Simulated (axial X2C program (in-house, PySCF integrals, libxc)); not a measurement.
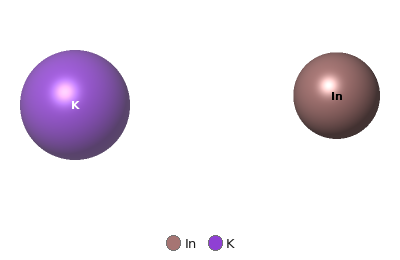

Fig. 1: The molecule at the reference distance of 3.710 Å.

Relativistic diatomic calculation, with input and output: InK

- system: InK, single determinant with Ω = 0.
- method: TPSS, two-component X2C with atomic mean-field Coulomb and Gaunt terms, In dyall-cv3z, K dyall-cv3z (cores contracted) (axial X2C program (in-house, PySCF integrals, libxc))

**The input**
```
{"zs": [49, 19], "q": 0, "bas": ["dyall-cv3z", "dyall-cv3z"], "levels": ["PBE0", "HF", "TPSS"], "cc": true, "r0": 3.38, "thr": -1.0, "nmax": 90, "npts": 10, "nst": 2, "ntry": 6}
```

The line is the task of a batch: nuclear charges, charge, bases, the levels to run, a first guess of the distance and further settings. This report covers TPSS with spin-orbit coupling. The log is that of the reference distance 3.71 Å.

Hardware: 1 thread of Arm Neoverse V2, 24 GiB of memory available, shared host.

The run was one of a batch that the task file lists, launched with:
```bash
python <driver script> task.json out
```

**Output**
```
two-component X2C + atomic mean field  TPSS
basis functions 227  fitting functions 1016  grid points 5808
iter        total energy     max residual
   1      -6480.442473453     1.32e-01
   2      -6480.444388465     6.89e-03
   3      -6480.443232154     7.97e-03
   4      -6480.443683152     2.81e-03
   5      -6480.444691234     7.61e-04
   6      -6480.444773312     5.70e-05
   7      -6480.444773160     4.01e-05
   8      -6480.444773430     6.93e-06
   9      -6480.444773431     3.30e-06
converged
one-electron -9180.31317921  Coulomb 2765.07128379  exact exchange 0.00000000  xc functional -194.60670280  nuclear repulsion 132.79352651  atomic mean-field constant -3.38970173
```

**The points of the curve**

```
R (Å)   E (hartree)  dipole (D; origin at the first atom, positive when the second is positive)  highest filled (eV)  lowest empty (eV)
3.228  −6480.437483                                                                        3.86                −2.51              −2.19
3.376  −6480.441326                                                                        3.88                −2.51              −2.14
3.487  −6480.443160                                                                        3.89                −2.51              −2.11
3.599  −6480.444256                                                                        3.90                −2.51              −2.08
3.710  −6480.444773                                                                        3.90                −2.50              −2.06
3.840  −6480.444771                                                                        3.88                −2.50              −2.04
3.970  −6480.444288                                                                        3.86                −2.49              −2.03
4.137  −6480.443116                                                                        3.83                −2.48              −2.02
4.341  −6480.441142                                                                        3.77                −2.47              −2.02
4.638  −6480.437671                                                                        3.68                −2.45              −2.04
```

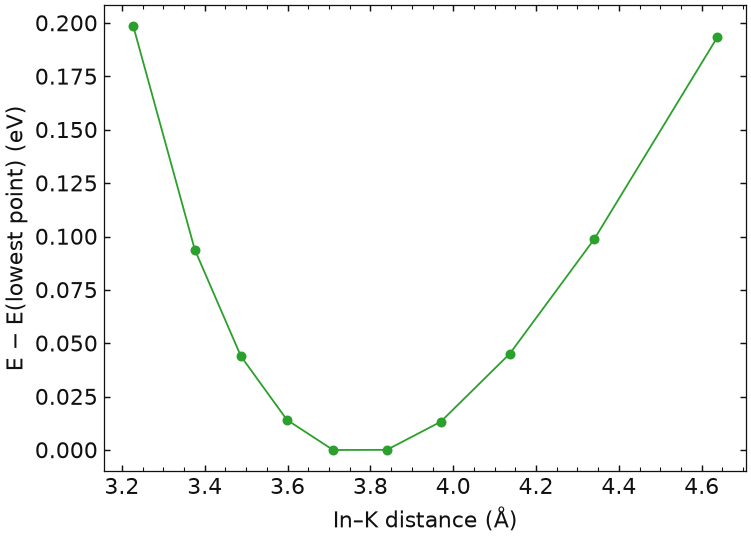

Fig. 2: Energy at 10 bond lengths, for one set of occupations held fixed; the line joins the points. A polynomial of degree 6 through 9 points gives rₑ = 3.775 Å, ωₑ = 91.99 cm⁻¹, ωₑxₑ = 0.19 cm⁻¹ and Bₑ = 0.04066 cm⁻¹. The minimum lies 0.91 eV below In + K, each computed as one determinant at the same level.

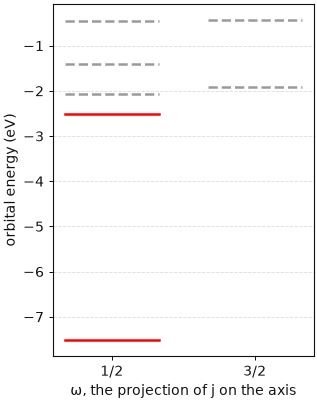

Fig. 3: Orbital energies near the frontier at 3.71 Å, filled (solid) and empty (dashed); the Kramers partners at −ω are degenerate and not drawn. The highest filled spinor (1/2; 62 % In p, 34 % K s) lies at −2.50 eV, the lowest empty one (1/2; 82 % In p, 9 % K p) at −2.06 eV.

**Key numbers**

```
                 quantity                value
                  outcome            converged
           bond length rₑ              3.775 Å
                       ωₑ           91.99 cm⁻¹
    energy at the minimum  −6480.44484 hartree
depth below the fragments              0.91 eV
                wall time                6.4 s
```
